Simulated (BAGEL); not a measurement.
**UHF/3-21G (density fitting with qzvpp-jkfit) run of B2NH3F (SMILES B[N]BF)**

Aim: the vertical ionisation energy of B2NH3F at UHF/3-21G (density fitting with qzvpp-jkfit), from 2 runs. 

The results are computed with BAGEL 1.2.2.

2 further runs of the same task are left out: 2 set aside as unsound or not needed.

## Step 1: Starting point

B2NH3F has 7 atoms, charge 0, and is taken as a doublet. As SMILES, `B[N]BF`. Geometry: relaxed at GFN2-xTB. This is one conformer, not always the lowest.

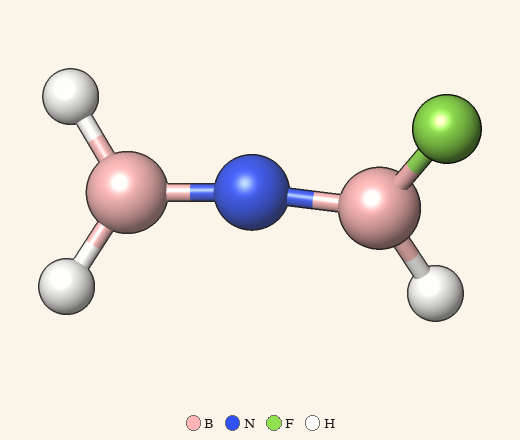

The structure, seen from a chosen angle (boron pink, nitrogen blue, fluorine green, hydrogen white).

## Step 2: A single-point energy at UHF/3-21G (density fitting with qzvpp-jkfit)

job.json

```json
{ "bagel": [

{
  "title": "molecule",
  "basis": "3-21g",
  "df_basis": "qzvpp-jkfit",
  "angstrom": "true",
  "geometry": [
    { "atom": "B", "xyz": [      -0.833390,       1.052730,      -0.144290 ] },
    { "atom": "N", "xyz": [      -0.035920,       0.019970,       0.073430 ] },
    { "atom": "B", "xyz": [       0.844810,      -1.022290,       0.140430 ] },
    { "atom": "F", "xyz": [       0.537740,      -2.158210,       0.763150 ] },
    { "atom": "H", "xyz": [      -0.844980,       1.647720,      -1.161250 ] },
    { "atom": "H", "xyz": [      -1.582900,       1.424760,       0.686210 ] },
    { "atom": "H", "xyz": [       1.914640,      -0.964670,      -0.357690 ] }
  ]
},

{ "title": "uhf", "nopen": 1 },

{ "title": "print", "file": "orbitals.molden", "orbitals": "true" }

]}
```

On the command line:

```console
BAGEL_NUM_THREADS=1 BAGEL job.json > job.out
```

The log of the run:

```text
* using 1 threads per process

  ===============================================================
  ===============================================================

  *** Geometry ***

  { "atom" : "B", "xyz" : [     -1.574879,      1.989371,     -0.272669 ] },
  { "atom" : "N", "xyz" : [     -0.067879,      0.037738,      0.138763 ] },
  { "atom" : "B", "xyz" : [      1.596460,     -1.931848,      0.265374 ] },
  { "atom" : "F", "xyz" : [      1.016181,     -4.078426,      1.442144 ] },
  { "atom" : "H", "xyz" : [     -1.596781,      3.113740,     -2.194444 ] },
  { "atom" : "H", "xyz" : [     -2.991247,      2.692406,      1.296749 ] },
  { "atom" : "H", "xyz" : [      3.618145,     -1.822962,     -0.675936 ] },

  Number of auxiliary basis functions:      358

  Since a DF basis is specified, we compute 2- and 3-index integrals:
    o Being stored without compression. Storage requirement is 0.005 GB

  Number of basis functions:       42
  Number of electrons      :       29

    * METHOD: MOLECULE                             0.07

  *** Open-shell HF ***

  === Nuclear Repulsion ===
    90.1674551030

      * DIIS with orbital gradients will be used.

  === UHF iteration (3-21g) ===
      0       -203.75348728          0.06775657           0.02
      1       -203.88436748          0.04227673           0.02
      2       -203.92873371          0.02433809           0.02
      3       -203.94889510          0.00426942           0.02
      4       -203.95335313          0.00186671           0.02
      5       -203.95405039          0.00077184           0.02
      6       -203.95426591          0.00030662           0.02
      7       -203.95431515          0.00024051           0.02
      8       -203.95435954          0.00014708           0.02
      9       -203.95437077          0.00007038           0.02
     10       -203.95437640          0.00003042           0.02
     11       -203.95437808          0.00001382           0.02
     12       -203.95437826          0.00000621           0.02
     13       -203.95437831          0.00000230           0.02
     14       -203.95437831          0.00000139           0.02
     15       -203.95437832          0.00000109           0.02
     16       -203.95437832          0.00000076           0.02
     17       -203.95437832          0.00000054           0.02
     18       -203.95437832          0.00000040           0.02
     19       -203.95437832          0.00000025           0.02
     20       -203.95437832          0.00000011           0.02
     21       -203.95437832          0.00000005           0.02
     22       -203.95437832          0.00000003           0.02
     23       -203.95437832          0.00000002           0.02
     24       -203.95437832          0.00000001           0.02
     25       -203.95437832          0.00000001           0.02
    * SCF iteration converged.

    * S^2 (UHF) is 0.7669

    * Permanent dipole moment:
           (   -0.106357,    -0.388248,     0.204137) a.u.

    * METHOD: UHF                                  0.68

    * METHOD: PRINT                                0.00

  ===============================================================
```

Run time: 0.92 s. Hardware: 1 thread of Arm Neoverse V2, shared host; peak memory 0.081 GiB.

## Step 3: The singlet cation

input.json

```json
{ "bagel": [

{
  "title": "molecule",
  "basis": "3-21g",
  "df_basis": "qzvpp-jkfit",
  "angstrom": "true",
  "geometry": [
    { "atom": "B", "xyz": [      -0.833390,       1.052730,      -0.144290 ] },
    { "atom": "N", "xyz": [      -0.035920,       0.019970,       0.073430 ] },
    { "atom": "B", "xyz": [       0.844810,      -1.022290,       0.140430 ] },
    { "atom": "F", "xyz": [       0.537740,      -2.158210,       0.763150 ] },
    { "atom": "H", "xyz": [      -0.844980,       1.647720,      -1.161250 ] },
    { "atom": "H", "xyz": [      -1.582900,       1.424760,       0.686210 ] },
    { "atom": "H", "xyz": [       1.914640,      -0.964670,      -0.357690 ] }
  ]
},

{ "title": "hf", "charge": 1 },

{ "title": "print", "file": "orbitals.molden", "orbitals": "true" }

]}
```

On the command line:

```console
BAGEL_NUM_THREADS=1 BAGEL input.json > input.out
```

The log of the run:

```text
* using 1 threads per process

  ===============================================================
  ===============================================================

  *** Geometry ***

  { "atom" : "B", "xyz" : [     -1.574879,      1.989371,     -0.272669 ] },
  { "atom" : "N", "xyz" : [     -0.067879,      0.037738,      0.138763 ] },
  { "atom" : "B", "xyz" : [      1.596460,     -1.931848,      0.265374 ] },
  { "atom" : "F", "xyz" : [      1.016181,     -4.078426,      1.442144 ] },
  { "atom" : "H", "xyz" : [     -1.596781,      3.113740,     -2.194444 ] },
  { "atom" : "H", "xyz" : [     -2.991247,      2.692406,      1.296749 ] },
  { "atom" : "H", "xyz" : [      3.618145,     -1.822962,     -0.675936 ] },

  Number of auxiliary basis functions:      358

  Since a DF basis is specified, we compute 2- and 3-index integrals:
    o Being stored without compression. Storage requirement is 0.005 GB

  Number of basis functions:       42
  Number of electrons      :       29

    * METHOD: MOLECULE                             0.07

  *** RHF ***

  === Nuclear Repulsion ===
    90.1674551030

      * DIIS with orbital gradients will be used.

  === RHF iteration (3-21g) ===
      0       -203.36594227          0.03301050           0.01
      1       -203.49146226          0.02186532           0.01
      2       -203.54532932          0.00440467           0.01
      3       -203.55184782          0.00217301           0.01
      4       -203.55318342          0.00109805           0.01
      5       -203.55373473          0.00028521           0.01
      6       -203.55377979          0.00019198           0.01
      7       -203.55381043          0.00014175           0.01
      8       -203.55384056          0.00006560           0.01
      9       -203.55384662          0.00002707           0.01
     10       -203.55384706          0.00001408           0.01
     11       -203.55384716          0.00000715           0.01
     12       -203.55384719          0.00000358           0.01
     13       -203.55384719          0.00000174           0.01
     14       -203.55384719          0.00000102           0.01
     15       -203.55384719          0.00000078           0.01
     16       -203.55384719          0.00000055           0.01
     17       -203.55384719          0.00000038           0.01
     18       -203.55384719          0.00000022           0.01
     19       -203.55384719          0.00000013           0.01
     20       -203.55384719          0.00000007           0.01
     21       -203.55384719          0.00000003           0.01
     22       -203.55384719          0.00000002           0.01
     23       -203.55384719          0.00000001           0.01
     24       -203.55384719          0.00000001           0.01
    * SCF iteration converged.

    * Permanent dipole moment:
           (    0.572829,    -2.119246,     0.681847) a.u.

    * METHOD: HF                                   0.36

    * METHOD: PRINT                                0.00

  ===============================================================
```

Wall time 0.6 s (1 thread of Arm Neoverse V2, shared host); peak memory 0.081 GiB.

## Step 4: What came out

Level: UHF/3-21G (density fitting with qzvpp-jkfit).

| quantity | value |
| --- | --- |
| doublet B2NH3F: total energy | -203.95438 Eh |
| doublet B2NH3F: dipole moment | 1.15 D |
| doublet B2NH3F: ⟨S²⟩ | 0.767 |
| singlet cation: total energy | -203.55385 Eh |
| singlet cation: HOMO energy | -20.55 eV |
| singlet cation: LUMO energy | -9.17 eV |
| singlet cation: HOMO–LUMO gap | 11.39 eV |
| vertical ionisation energy (to the singlet cation) | 10.899 eV |

**Reading.** The vertical ionisation energy comes to 10.90 eV (1052 kJ/mol). Only the singlet of the ionised species was computed; a triplet could lie lower.
